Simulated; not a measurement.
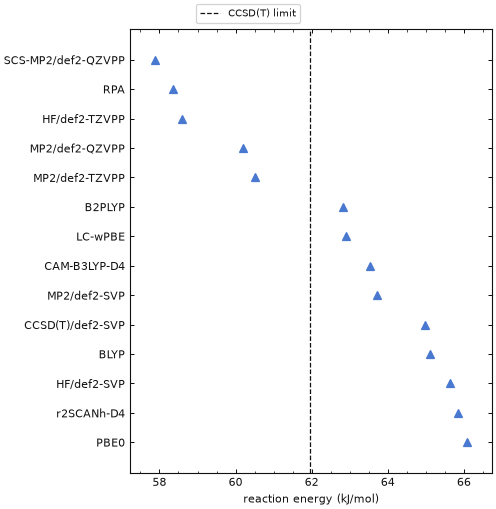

Electronic reaction energy of C₂H₅BO (BC1CO1) + H₂S (S) → C₂H₄OS (SC1CO1) + BH₃ (B) (SMILES in brackets) at several levels (functionals in def2-TZVPP unless a basis is named), isolated molecules at PBE0-D4 triple-zeta geometries, minima by their frequencies, no zero-point or thermal terms. The line is frozen-core CCSD(T) at the basis limit (MP2 extrapolated from triple and quadruple zeta, plus CCSD(T) less MP2 in a smaller set). RPA and B2PLYP hold a correlation term that converges slowly with the basis, so part of the distance to the limit is basis error. No dispersion term is added to B2PLYP, LC-wPBE, BLYP and PBE0. The distance of SCS-MP2/def2-QZVPP, MP2/def2-QZVPP, MP2/def2-TZVPP, MP2/def2-SVP, CCSD(T)/def2-SVP and HF/def2-SVP to the limit includes basis error.

What range do the values span, the line included?

From 57.9 kJ/mol (SCS-MP2/def2-QZVPP) to 66.1 kJ/mol (PBE0).

Which level comes closest to the line (CCSD(T) limit), and which misses most?

Closest B2PLYP (62.8 kJ/mol), against 62.0 kJ/mol; farthest PBE0 (66.1 kJ/mol).
